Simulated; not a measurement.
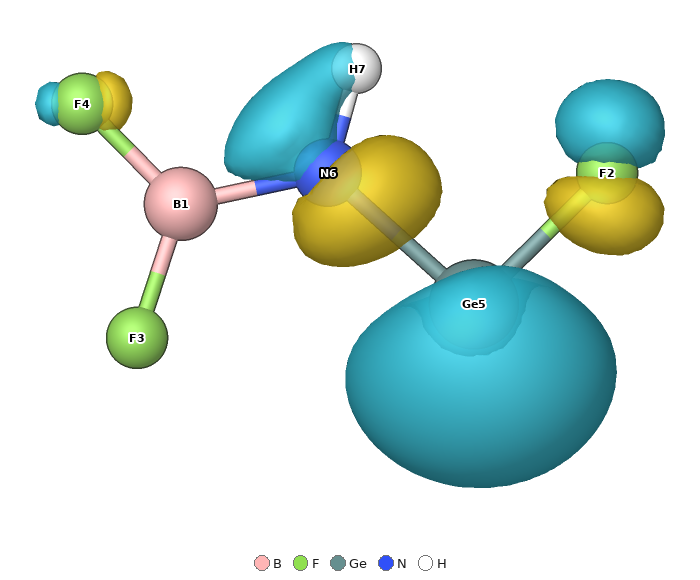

The picture shows: BF3GeHN. The HOMO at ±0.15 Å⁻³ᐟ² (yellow and cyan are the two phases), seen across its widest extent.

Geometry: PBE0-D3(BJ)/def2-SVP.

The calculation used isolated molecule in a Gaussian basis; Kohn-Sham density functional theory, functional PBE0.

```yaml
atoms:
  - { symbol: B, position_ang: [-0.1321, 0.2029, 0.4042] }
  - { symbol: F, position_ang: [-2.9344, -1.7295, 2.5468] }
  - { symbol: F, position_ang: [-0.2093, -0.0769, -0.8925] }
  - { symbol: F, position_ang: [0.8162, 1.0426, 0.7918] }
  - { symbol: Ge, position_ang: [-2.3981, -1.5705, 0.8752] }
  - { symbol: N, position_ang: [-1.0394, -0.3869, 1.3127] }
  - { symbol: H, position_ang: [-0.9445, -0.1447, 2.2974] }
```

### What is the character of this orbital?

It lies mainly on Ge5 (about 65 %), N6 (about 15 %) and F2 (about 10 %); it is symmetric in the molecular plane (an in-plane orbital: σ, lone-pair or in-plane π type). Its energy is −8.34 eV.

Run time: the run behind this (7 atoms in its input) took 6.3 s of wall time on 2 threads of Intel Xeon 6975P-C (Granite Rapids). Command: `dft run input.yaml --threads 2 --pin off --max-ram 4350MiB --events-out events.jsonl --progress --plain --runs-dir runs`. The host was shared, and the program was a development build.
